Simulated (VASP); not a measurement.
# A vacancy on the Tc site in a supercell of Tc, part 2 of 3

How easily does a vacancy on the Tc site form in Tc? The host is relaxed first, then a supercell is run with and without the defect.

VASP 6.6.1; PBEsol; plane waves and PAW (Tc).

So far. Step 2 (The host at zero pressure): The run ended after 8 ionic steps, 0.025 eV below its first step, once forces and stress met EDIFFG = -0.02.

### Step 3. The perfect supercell

System of this step: Tc. The cell holds 64 atoms: 64 Tc. Cell: a = 10.861 Å, b = 10.861 Å, c = 8.685 Å, α = 90.0°, β = 90.0°, γ = 120.0°. It derives from Tc.

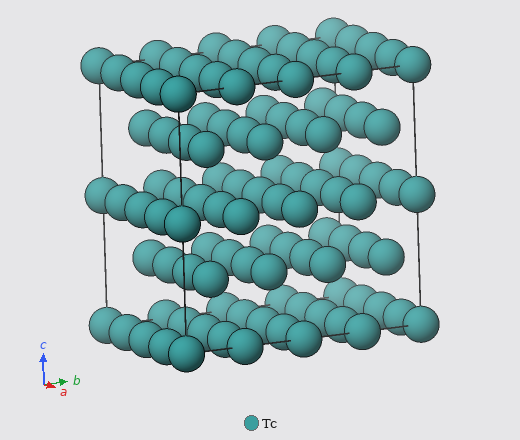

The cell of this step (technetium teal). Some periodic images of atoms are drawn too.

The same cell, mesh and cutoff without the defect give the energy to subtract and, in a gapped host, the band edges to count from, so that most errors cancel.

INCAR reads:

```
SYSTEM = Tc
PREC = Normal
ENCUT = 300
EDIFF = 1E-05
NELM = 120
ISMEAR = 1
SIGMA = 0.2
LREAL = Auto
ALGO = Fast
GGA = PS
NBANDS = 272
LASPH = .TRUE.
LORBIT = 11
LWAVE = .FALSE.
LCHARG = .FALSE.
KPAR = 4
NCORE = 2
```

POSCAR reads:

```
Tc
1.0
   10.8614990060      0.0000000000      0.0000000000
   -5.4307495032      9.4063340624      0.0000000000
    0.0000000000      0.0000000000      8.6847348524
Tc
64
Direct
    0.0000000000      0.0000000000      0.0000000000
    0.0000000000      0.0000000000      0.5000000000
    0.0000000000      0.2500000000      0.0000000000
    0.0000000000      0.2500000000      0.5000000000
    0.0000000000      0.5000000000      0.0000000000
    0.0000000000      0.5000000000      0.5000000000
    0.0000000000      0.7500000000      0.0000000000
    0.0000000000      0.7500000000      0.5000000000
    0.2500000000      0.0000000000      0.0000000000
    0.2500000000      0.0000000000      0.5000000000
    0.2500000000      0.2500000000      0.0000000000
    0.2500000000      0.2500000000      0.5000000000
    0.2500000000      0.5000000000      0.0000000000
    0.2500000000      0.5000000000      0.5000000000
    0.2500000000      0.7500000000      0.0000000000
    0.2500000000      0.7500000000      0.5000000000
    0.5000000000      0.0000000000      0.0000000000
    0.5000000000      0.0000000000      0.5000000000
    0.5000000000      0.2500000000      0.0000000000
    0.5000000000      0.2500000000      0.5000000000
    0.5000000000      0.5000000000      0.0000000000
    0.5000000000      0.5000000000      0.5000000000
    0.5000000000      0.7500000000      0.0000000000
    0.5000000000      0.7500000000      0.5000000000
    0.7500000000      0.0000000000      0.0000000000
    0.7500000000      0.0000000000      0.5000000000
    0.7500000000      0.2500000000      0.0000000000
    0.7500000000      0.2500000000      0.5000000000
    0.7500000000      0.5000000000      0.0000000000
    0.7500000000      0.5000000000      0.5000000000
    0.7500000000      0.7500000000      0.0000000000
    0.7500000000      0.7500000000      0.5000000000
    0.0833333333      0.1666666667      0.2500000000
    0.0833333333      0.1666666667      0.7500000000
    0.0833333333      0.4166666667      0.2500000000
    0.0833333333      0.4166666667      0.7500000000
    0.0833333333      0.6666666667      0.2500000000
    0.0833333333      0.6666666667      0.7500000000
    0.0833333333      0.9166666667      0.2500000000
    0.0833333333      0.9166666667      0.7500000000
    0.3333333333      0.1666666667      0.2500000000
    0.3333333333      0.1666666667      0.7500000000
    0.3333333333      0.4166666667      0.2500000000
    0.3333333333      0.4166666667      0.7500000000
    0.3333333333      0.6666666667      0.2500000000
    0.3333333333      0.6666666667      0.7500000000
    0.3333333333      0.9166666667      0.2500000000
    0.3333333333      0.9166666667      0.7500000000
    0.5833333333      0.1666666667      0.2500000000
    0.5833333333      0.1666666667      0.7500000000
    0.5833333333      0.4166666667      0.2500000000
    0.5833333333      0.4166666667      0.7500000000
    0.5833333333      0.6666666667      0.2500000000
    0.5833333333      0.6666666667      0.7500000000
    0.5833333333      0.9166666667      0.2500000000
    0.5833333333      0.9166666667      0.7500000000
    0.8333333333      0.1666666667      0.2500000000
    0.8333333333      0.1666666667      0.7500000000
    0.8333333333      0.4166666667      0.2500000000
    0.8333333333      0.4166666667      0.7500000000
    0.8333333333      0.6666666667      0.2500000000
    0.8333333333      0.6666666667      0.7500000000
    0.8333333333      0.9166666667      0.2500000000
    0.8333333333      0.9166666667      0.7500000000
```

KPOINTS reads:

```
Automatic mesh
0
Gamma
4 4 4
0 0 0
```

The projector-augmented-wave data sets are Tc (PBE family, release 64).

Launch:

```
$ mpirun -np 8 vasp_std
```

The log of the run:

```text
[banner, memory and clock lines left out]
running    8 mpi-ranks, on    1 nodes
 distrk:  each k-point on    2 cores,    4 groups
 distr:  one band on    2 cores,    1 groups

 POSCAR found type information on POSCAR Tc
 POSCAR found :  1 types and      64 ions
 [... a notice as in an earlier step ...]

 LDA part: xc-table for (Slater+PW92), standard interpolation
 POSCAR, INCAR and KPOINTS ok, starting setup
 FFT: planning ... GRIDC
 FFT: planning ... GRID_SOFT
 FFT: planning ... GRID
 WAVECAR not read
 entering main loop
       N       E                     dE             d eps       ncg     rms          rms(c)
DAV:   1     0.132039905528E+04    0.13204E+04   -0.14688E+05  6608   0.956E+02
DAV:   2    -0.568911198908E+03   -0.18893E+04   -0.17712E+04  6936   0.233E+02
DAV:   3    -0.763147897583E+03   -0.19424E+03   -0.17770E+03  9936   0.530E+01
DAV:   4    -0.773466818554E+03   -0.10319E+02   -0.99377E+01  8968   0.132E+01
DAV:   5    -0.773806108178E+03   -0.33929E+00   -0.33526E+00  9368   0.244E+00    0.144E+02
RMM:   6    -0.731774237531E+03    0.42032E+02   -0.61260E+01  6551   0.161E+01    0.524E+01
RMM:   7    -0.722727715962E+03    0.90465E+01   -0.43833E+01  6671   0.114E+01    0.436E+00
RMM:   8    -0.722819598865E+03   -0.91883E-01   -0.57321E+00  7338   0.307E+00    0.288E+00
RMM:   9    -0.722894472632E+03   -0.74874E-01   -0.16607E+00  7858   0.152E+00    0.204E+00
RMM:  10    -0.722888231072E+03    0.62416E-02   -0.38652E-01  7150   0.117E+00    0.954E-01
RMM:  11    -0.722899325065E+03   -0.11094E-01   -0.12401E-01  8868   0.324E-01    0.266E-01
RMM:  12    -0.722900462413E+03   -0.11373E-02   -0.12596E-02  9000   0.114E-01    0.390E-02
RMM:  13    -0.722900615015E+03   -0.15260E-03   -0.22615E-03  8893   0.454E-02    0.101E-02
RMM:  14    -0.722900661106E+03   -0.46091E-04   -0.48685E-04  8474   0.186E-02    0.134E-02
RMM:  15    -0.722900671542E+03   -0.10436E-04   -0.80577E-05  5650   0.812E-03    0.596E-03
RMM:  16    -0.722900671384E+03    0.15754E-06   -0.15583E-05  4462   0.406E-03
   1 F= -.72290067E+03 E0= -.72288876E+03  d E =-.357480E-01
```

It took 1.9 min on 8 MPI ranks of Intel Xeon 6975P-C (Granite Rapids), shared host; peak memory 4.1 GiB; 15 min of CPU time.

Parts of OUTCAR (step 3):

```text
  LATTYP: Found a hexagonal cell.
 ALAT       =    10.8614990060
 C/A-ratio  =     0.7995889746

 Found     12 irreducible k-points:

   k-points           NKPTS =     12   k-points in BZ     NKDIM =     12   number of bands    NBANDS=    272

   dimension x,y,z NGX =    48 NGY =   48 NGZ =   40
   dimension x,y,z NGXF=    96 NGYF=   96 NGZF=   80

   ENCUT  =  300.0 eV  22.05 Ry    4.70 a.u.  15.34 15.34 12.27*2*pi/ulx,y,z

   NELECT =     448.0000    total number of electrons

 E-fermi :  13.5602

 k-point     1 :       0.0000    0.0000    0.0000
  band No.  band energies     occupation
    ...
    226      13.2561      2.05345
    227      13.2561      2.05345
    228      13.2561      2.05345
    229      13.4271      1.89438
    230      13.4271      1.89437
    231      13.7073      0.05646
    232      13.7073      0.05646
    233      13.7074      0.05645
    234      13.7074      0.05645
    235      13.7074      0.05645
    ...

 k-point     2 :       0.2500    0.0000    0.0000
  band No.  band energies     occupation
    ...
    234      13.5030      1.46268
    235      13.5753      0.87215
    236      13.5753      0.87215
    237      13.5753      0.87213
    238      13.5753      0.87213
    239      13.6399      0.38099
    240      13.6399      0.38095
    241      13.7013      0.07653
    242      13.7013      0.07653
    243      13.7681     -0.05753
    ...

  Total       -0.6041469     -0.6041469     -2.1828622      0.0000000      0.0000000      0.0000000
  in kB       -1.0909036     -1.0909036     -3.9415785      0.0000000      0.0000000      0.0000000
  external PRESSURE =      -2.0411286 kB  Pullay stress =       0.0000000 kB

  energy-cutoff  :      300.00
  volume of cell :      887.29
      direct lattice vectors                 reciprocal lattice vectors
    10.861499006  0.000000000  0.000000000     0.092068323  0.053155671  0.000000000
    -5.430749503  9.406334062  0.000000000     0.000000000  0.106311342  0.000000000
     0.000000000  0.000000000  8.684734852     0.000000000  0.000000000  0.115144563

 POSITION                                       TOTAL-FORCE (eV/Angst)
 -----------------------------------------------------------------------------------
      0.00000      0.00000      0.00000         0.000000      0.000000      0.000000
      0.00000      0.00000      4.34237        -0.000000      0.000000      0.000000
     -1.35769      2.35158      0.00000         0.000000      0.000000     -0.000000
     -1.35769      2.35158      4.34237         0.000000      0.000000     -0.000000
     -2.71537      4.70317      0.00000        -0.000000      0.000000      0.000000
     -2.71537      4.70317      4.34237         0.000000      0.000000     -0.000000
     -4.07306      7.05475      0.00000         0.000000      0.000000     -0.000000
     -4.07306      7.05475      4.34237         0.000000      0.000000     -0.000000
      2.71537      0.00000      0.00000        -0.000000     -0.000000      0.000000
      2.71537      0.00000      4.34237        -0.000000      0.000000      0.000000
      1.35769      2.35158      0.00000         0.000000      0.000000     -0.000000
      1.35769      2.35158      4.34237         0.000000      0.000000     -0.000000
     -0.00000      4.70317      0.00000        -0.000000      0.000000     -0.000000
     -0.00000      4.70317      4.34237         0.000000      0.000000     -0.000000
     -1.35769      7.05475      0.00000         0.000000      0.000000      0.000000
     -1.35769      7.05475      4.34237         0.000000      0.000000      0.000000
      5.43075      0.00000      0.00000         0.000000      0.000000      0.000000
      5.43075      0.00000      4.34237        -0.000000      0.000000      0.000000
      4.07306      2.35158      0.00000        -0.000000      0.000000      0.000000
      4.07306      2.35158      4.34237         0.000000      0.000000     -0.000000
      2.71537      4.70317      0.00000         0.000000      0.000000     -0.000000
      2.71537      4.70317      4.34237         0.000000      0.000000      0.000000
      1.35769      7.05475      0.00000         0.000000      0.000000      0.000000
      1.35769      7.05475      4.34237         0.000000      0.000000      0.000000
      8.14612      0.00000      0.00000         0.000000      0.000000      0.000000
      8.14612      0.00000      4.34237        -0.000000      0.000000      0.000000
      6.78844      2.35158      0.00000         0.000000      0.000000     -0.000000
      6.78844      2.35158      4.34237         0.000000      0.000000     -0.000000
      5.43075      4.70317      0.00000         0.000000      0.000000      0.000000
      5.43075      4.70317      4.34237         0.000000      0.000000     -0.000000
      4.07306      7.05475      0.00000         0.000000      0.000000     -0.000000
      4.07306      7.05475      4.34237         0.000000      0.000000      0.000000
     -0.00000      1.56772      2.17118        -0.000000     -0.000000     -0.000000
     -0.00000      1.56772      6.51355        -0.000000     -0.000000     -0.000000
     -1.35769      3.91931      2.17118         0.000000     -0.000000     -0.000000
     -1.35769      3.91931      6.51355        -0.000000     -0.000000     -0.000000
     -2.71537      6.27089      2.17118        -0.000000     -0.000000      0.000000
     -2.71537      6.27089      6.51355        -0.000000     -0.000000     -0.000000
[...]
-----------------------------------------------------------------------------------
    total drift:                                0.000001     -0.000000     -0.000000

  FREE ENERGIE OF THE ION-ELECTRON SYSTEM (eV)
  ---------------------------------------------------
  free  energy   TOTEN  =      -722.9006713843 eV

  energy  without entropy=     -722.8649234153  energy(sigma->0) =     -722.88875539

 total charge
# of ion       s       p       d       tot
------------------------------------------
    1        0.594   0.749   5.502   6.846
    2        0.594   0.749   5.502   6.846
    3        0.594   0.749   5.502   6.846
    4        0.594   0.749   5.502   6.846
    5        0.594   0.749   5.502   6.846
    6        0.594   0.749   5.502   6.846
    7        0.594   0.749   5.502   6.846
    8        0.594   0.749   5.502   6.846
    9        0.594   0.749   5.502   6.846
   10        0.594   0.749   5.502   6.846
   11        0.594   0.749   5.502   6.846
   12        0.594   0.749   5.502   6.846
   13        0.594   0.749   5.502   6.846
   14        0.594   0.749   5.502   6.846
   15        0.594   0.749   5.502   6.846
   16        0.594   0.749   5.502   6.846
   17        0.594   0.749   5.502   6.846
   18        0.594   0.749   5.502   6.846
   19        0.594   0.749   5.502   6.846
   20        0.594   0.749   5.502   6.846
   21        0.594   0.749   5.502   6.846
   22        0.594   0.749   5.502   6.846
   23        0.594   0.749   5.502   6.846
   24        0.594   0.749   5.502   6.846
   25        0.594   0.749   5.502   6.846
   26        0.594   0.749   5.502   6.846
   27        0.594   0.749   5.502   6.846
   28        0.594   0.749   5.502   6.846
   29        0.594   0.749   5.502   6.846
   30        0.594   0.749   5.502   6.846
   31        0.594   0.749   5.502   6.846
   32        0.594   0.749   5.502   6.846
   33        0.594   0.749   5.502   6.846
   34        0.594   0.749   5.502   6.846
   35        0.594   0.749   5.502   6.846
   36        0.594   0.749   5.502   6.846
   37        0.594   0.749   5.502   6.846
[...]
--------------------------------------------------
tot         38.046  47.961 352.120 438.127

[... 2 parts as in an earlier step ...]

[... 7 further parts left out ...]
```

This step gave:

| Item | Value |
| --- | --- |
| electronic steps | 16 |
| electrons | 448 |
| free energy (TOTEN) | -722.9007 eV |
| energy at zero smearing | -722.8888 eV |
| Fermi energy | 13.56 eV |

The host is treated as a metal, as its relaxation found a gap under 0.3 eV or none, and only the neutral defect is run.

(Part 2 of 3 ends here.)

[Lines on the potential files, build, host, timing and source positions are cut from VASP's logs without a mark.]

[Logs are printed without paths, hosts, clocks, repeated set-up lines and the standing remarks that a program may print on its own settings, such as how far it seeks lower states.]

[Hosts, paths, dates, database ids (printed as entryN), source tags and the programs' standing remarks are cut or masked in the printed files.]

[Runs that stopped without an error message from VASP are left out.]

[In band tables of VASP the shares of atoms and orbitals are scaled to a sum of 1 inside the atoms' spheres.]
